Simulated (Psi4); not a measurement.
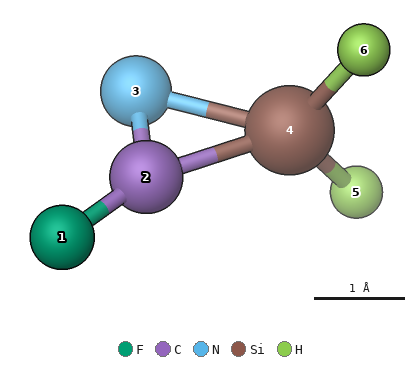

**Figure 1.** The structure (ball-and-stick view, seen at a tilt; atoms are numbered from 1 in the order of the input). Bond lengths as drawn: C–F 1.31 Å, C–N 1.26 Å, C–Si 1.77 Å, H–Si 1.48 Å and N–Si 1.80 Å.

# CH2FNSi: single-point calculation

The run: single-point calculation of CH2FNSi, SMILES FC1=N[SiH2]1. Method and program: M06-2X/cc-pVTZ-DK, RKS, sfX2C (Psi4 1.11).

The geometry comes from this level: PBE0-D4/def2-TZVP.

**Input (job.dat)**
```
memory 1600 mb

molecule molecule1 {
  0 1
  F      2.68926925    -3.03924653     1.60910180
  C      0.96942950    -1.54088268     0.63041264
  N     -1.17937807    -2.09929675    -0.23527090
  Si    -0.53743811     1.23701472    -0.44200694
  H      0.00321253     2.34968546    -2.94324844
  H     -1.86572660     2.97197228     1.29370650
  units bohr
  symmetry c1
}

set globals {
  basis cc-pVTZ-DK
  reference rks
  puream true
  scf_type df
  dft_radial_points 99
  dft_spherical_points 590
  relativistic x2c
}

energy("m06-2x")
```

Machine: 1 thread of Intel Xeon @ 2.90GHz (Ice Lake), 16 GiB of memory available, shared host.

Command:
```bash
psi4 job.dat job.out -n 1
```

**Log**
```
Psi4 1.11 release

Relativistic analytic gradients are not implemented yet, re-routing to finite differences.

   => Loading Basis Set <=

    Name: CC-PVTZ-DK
    Role: ORBITAL
    Keyword: BASIS

         ---------------------------------------------------------
                                   SCF
                              RKS Reference
                        1 Threads,   1525 MiB Core
         ---------------------------------------------------------

  ==> Geometry <==

    Molecular point group: c1
    Full point group: C1

    Geometry (in Bohr), charge = 0, multiplicity = 1:

       Center              X                  Y                   Z               Mass
    ------------   -----------------  -----------------  -----------------  -----------------
         F            2.298610247894    -2.163752305178     1.331581727538    18.998403162730
         C            0.578770497894    -0.665388455178     0.352892567538    12.000000000000
         N           -1.570037072106    -1.223802525178    -0.512790972462    14.003074004430
         SI          -0.928097112106     2.112508944822    -0.719527012462    27.976926534650
         H           -0.387446472106     3.225179684822    -3.220768512462     1.007825032230
         H           -2.256385602106     3.847466504822     1.016186427538     1.007825032230

  Running in c1 symmetry.

  Rotational constants: A =      0.69687  B =      0.14223  C =      0.12345 [cm^-1]
  Rotational constants: A =  20891.73443  B =   4264.07339  C =   3701.07599 [MHz]
  Nuclear repulsion =  147.154559434809642

  Charge       = 0
  Multiplicity = 1
  Electrons    = 38
  Nalpha       = 19
  Nbeta        = 19

  ==> Algorithm <==

  SCF Algorithm Type is DF.
  DIIS enabled.
  MOM disabled.
  Fractional occupation disabled.
  Guess Type is SAD.
  Energy threshold   = 1.00e-06
  Density threshold  = 1.00e-06
  Integral threshold = 1.00e-12

  ==> Primary Basis <==

  Basis Set: CC-PVTZ-DK
    Blend: CC-PVTZ-DK
    Number of shells: 54
    Number of basis functions: 152
    Number of Cartesian functions: 174
    Spherical Harmonics?: true
    Max angular momentum: 3

  ==> DFT Potential <==

   => LibXC <=

    Version 7.1.2

   => Composite Functional: M06-2X <=

    Deriv               =              1
    GGA                 =           TRUE
    Meta                =           TRUE

    Exchange Hybrid     =           TRUE
    MP2 Hybrid          =          FALSE

   => Exchange Functionals <=

    1.0000   XC_HYB_MGGA_X_M06_2X

   => Exact (HF) Exchange <=

    0.5400               HF

   => Correlation Functionals <=

    1.0000   XC_MGGA_C_M06_2X

   => LibXC Density Thresholds  <==

    XC_MGGA_C_M06_2X:  1.00E-12
    XC_HYB_MGGA_X_M06_2X:  1.00E-15

   => Molecular Quadrature <=

    Radial Scheme          =       TREUTLER
    Pruning Scheme         =           NONE
    Nuclear Scheme         =       TREUTLER

    Blocking Scheme        =         OCTREE
    BS radius alpha        =              1
    Pruning alpha          =              1
    Radial Points          =             99
    Spherical Points       =            590
    Total Points           =         335504
    Total Blocks           =           2464
    Max Points             =            256
    Max Functions          =            152
    Weights Tolerance      =       1.00E-15

   => Loading Basis Set <=

    Name: (CC-PVTZ-DK AUX)
    Role: JKFIT
    Keyword: DF_BASIS_SCF

   => Loading Basis Set <=

    Name: (CC-PVTZ-DK AUX)
    Role: DECON
    Keyword: BASIS_RELATIVISTIC

  ==> Integral Setup <==

  DFHelper Memory: AOs need 0.072 GiB; user supplied 0.072 GiB.
  SCF_SUBTYPE=INCORE selected. In-core MEM_DF algorithm will be used.
  Using in-core AOs.

  ==> MemDFJK: Density-Fitted J/K Matrices <==

    J tasked:                   Yes
    K tasked:                   Yes
    wK tasked:                   No
    Memory [MiB]:                73
    Algorithm:                 Core
    Schwarz Cutoff:           1E-12
    Mask sparsity (%):       2.8047
    Fitting Condition:        1E-10

   => Auxiliary Basis Set <=

  Basis Set: (CC-PVTZ-DK AUX)
    Blend: DEF2-UNIVERSAL-JKFIT
    Number of shells: 125
    Number of basis functions: 393
    Number of Cartesian functions: 470
    Spherical Harmonics?: true
    Max angular momentum: 4

  Cached 33.4% of DFT collocation blocks in 0.950 [GiB].

 OEINTS: Using relativistic (X2C) overlap, kinetic, and potential integrals.
         ------------------------------------------------------------
         Spin-Free X2C Integrals at the One-Electron Level (SFX2C-1e)
         ------------------------------------------------------------

  ==> X2C Options <==

    Computational Basis: CC-PVTZ-DK
    X2C Basis: (CC-PVTZ-DK AUX)
    The X2C Hamiltonian will be computed in the X2C Basis

    Comparing only 152 out of 217 elements of H_Dirac

    The 1-norm of |H_X2C - H_Dirac| is: 51.206939056343

    WARNING: The X2C and Dirac Hamiltonians have substatially different eigenvalues!
             This is probably caused by the recontraction of the basis set.

  Minimum eigenvalue in the overlap matrix is 1.0035148349E-03.
  Reciprocal condition number of the overlap matrix is 1.7342870165E-04.
    Using symmetric orthogonalization.

  ==> Pre-Iterations <==

  SCF Guess: Superposition of Atomic Densities via on-the-fly atomic UHF (no occupation information).

   -------------------------
    Irrep   Nso     Nmo
   -------------------------
     A        152     152
   -------------------------
    Total     152     152
   -------------------------

  ==> Iterations <==

                           Total Energy        Delta E     RMS |[F,P]|

   @DF-RKS iter SAD:  -483.73444983583352   -4.83734e+02   0.00000e+00
   @DF-RKS iter   1:  -483.91269319407820   -1.78243e-01   4.15594e-03 DIIS/ADIIS
   @DF-RKS iter   2:  -483.76861322586859    1.44080e-01   5.31518e-03 DIIS/ADIIS
   @DF-RKS iter   3:  -484.07090111479897   -3.02288e-01   8.38927e-04 DIIS/ADIIS
   @DF-RKS iter   4:  -484.07707245574170   -6.17134e-03   2.40336e-04 DIIS/ADIIS
   @DF-RKS iter   5:  -484.07755232154932   -4.79866e-04   7.79824e-05 DIIS
   @DF-RKS iter   6:  -484.07761699220430   -6.46707e-05   1.77887e-05 DIIS
   @DF-RKS iter   7:  -484.07762061086748   -3.61866e-06   6.01989e-06 DIIS
   @DF-RKS iter   8:  -484.07762100059801   -3.89731e-07   2.68109e-06 DIIS
   @DF-RKS iter   9:  -484.07762107722010   -7.66221e-08   4.36614e-07 DIIS
  Energy and wave function converged.

  ==> Post-Iterations <==

   Electrons on quadrature grid:
      Ntotal   =   38.0000001046 ; deviation = 1.046e-07

    Orbital Energies [Eh]
    ---------------------

    Doubly Occupied:

       1A    -67.230676     2A    -25.303998     3A    -14.767666
       4A    -10.667895     5A     -5.623184     6A     -3.908687
       7A     -3.907414     8A     -3.906053     9A     -1.406528
      10A     -1.056874    11A     -0.714034    12A     -0.649659
      13A     -0.595612    14A     -0.571430    15A     -0.526659
      16A     -0.466720    17A     -0.438944    18A     -0.389637
      19A     -0.321630

    Virtual:

      20A     -0.006486    21A      0.028256    22A      0.062067
      23A      0.071374    24A      0.140208    25A      0.140715
      26A      0.203076    27A      0.210190    28A      0.242739
      29A      0.254651    30A      0.278596    31A      0.294970
      32A      0.308116    33A      0.336265    34A      0.361135
      35A      0.416721    36A      0.431140    37A      0.466365
      38A      0.502172    39A      0.539226    40A      0.580161
      41A      0.609259    42A      0.621229    43A      0.670164
      44A      0.706663    45A      0.722466    46A      0.761096
      47A      0.791290    48A      0.799633    49A      0.851986
      50A      0.877184    51A      0.890484    52A      0.904651
      53A      0.955467    54A      0.973855    55A      1.015982
      56A      1.025375    57A      1.101173    58A      1.104048
      59A      1.156000    60A      1.159562    61A      1.191396
      62A      1.210314    63A      1.248890    64A      1.293590
      65A      1.343630    66A      1.362704    67A      1.424854
      68A      1.457426    69A      1.481761    70A      1.513942
      71A      1.560646    72A      1.576950    73A      1.612192
      74A      1.682777    75A      1.759330    76A      1.857592
      77A      1.936318    78A      2.051042    79A      2.082481
      80A      2.190053    81A      2.321124    82A      2.327922
      83A      2.430439    84A      2.444715    85A      2.445342
      86A      2.571180    87A      2.575389    88A      2.685686
      89A      2.798155    90A      2.851256    91A      2.886826
      92A      2.939352    93A      2.956379    94A      3.017903
      95A      3.036006    96A      3.052596    97A      3.065386
      98A      3.177101    99A      3.202821   100A      3.207786
     101A      3.292753   102A      3.341879   103A      3.365461
     104A      3.448393   105A      3.471854   106A      3.472166
     107A      3.528954   108A      3.602047   109A      3.637581
     110A      3.668179   111A      3.775026   112A      3.805460
     113A      3.837884   114A      3.863852   115A      3.901015
     116A      3.922294   117A      3.939090   118A      4.016340
     119A      4.060396   120A      4.101799   121A      4.312026
     122A      4.319367   123A      4.398453   124A      4.425636
     125A      4.602338   126A      4.724000   127A      4.739195
     128A      4.860230   129A      4.889200   130A      4.942000
     131A      4.965538   132A      5.056923   133A      5.131144
     134A      5.290066   135A      5.437444   136A      5.514399
     137A      5.999721   138A      6.892602   139A      6.893708
     140A      7.007809   141A      7.029037   142A      7.256577
     143A      7.366198   144A      7.532949   145A      7.779666
     146A      8.325431   147A      8.339095   148A      8.789370
     149A      8.867064   150A      9.192939   151A     11.591797
     152A     12.071814

    Final Occupation by Irrep:
              A
    DOCC [    19 ]
    NA   [    19 ]
    NB   [    19 ]

  @DF-RKS Final Energy:  -484.07762107722010

   => Energetics <=

    Nuclear Repulsion Energy =            147.1545594348096415
    One-Electron Energy =                -960.1059963026688138
    Two-Electron Energy =                 350.1400355130690514
    DFT Exchange-Correlation Energy =     -21.2662197224299128
    Empirical Dispersion Energy =           0.0000000000000000
    VV10 Nonlocal Energy =                  0.0000000000000000
    Total Energy =                       -484.0776210772201011

Computation Completed

Properties will be evaluated at   0.000000,   0.000000,   0.000000 [a0]

Properties computed using the SCF density matrix

 Multipole Moments:

 ------------------------------------------------------------------------------------
     Multipole            Electronic (a.u.)      Nuclear  (a.u.)        Total (a.u.)
 ------------------------------------------------------------------------------------

 L = 1.  Multiply by 2.5417464519 to convert [e a0] to [Debye]
 Dipole X            :          2.4824331           -2.4673359            0.0150971
 Dipole Y            :         -3.4748107            4.6150523            1.1402415
 Dipole Z            :          1.6051487           -1.7659061           -0.1607574
 Magnitude           :                                                    1.1516170

 ------------------------------------------------------------------------------------

	total time  =         36 seconds =       0.60 minutes

    Psi4 run time: 0:00:36.18
```

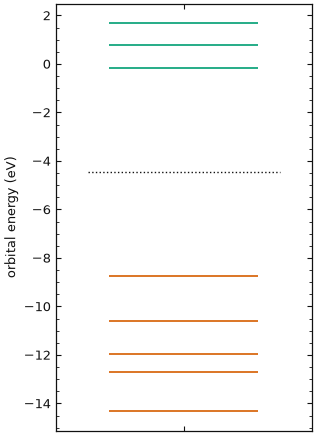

**Figure 2.** Orbital energies near the frontier; the dotted line parts filled from empty levels, and levels within 0.02 eV of each other stand side by side. Highest filled −8.75 eV, lowest empty −0.18 eV, 8.57 eV apart.

**Summary**

| quantity | value |
| --- | --- |
| outcome | converged |
| total energy | −484.077621 hartree |
| basis functions | 152 |
| HOMO | −8.75 eV |
| LUMO | −0.18 eV |
| dipole moment | 2.93 D |
| wall time | 38 s |
| peak memory | 1.4 GiB |
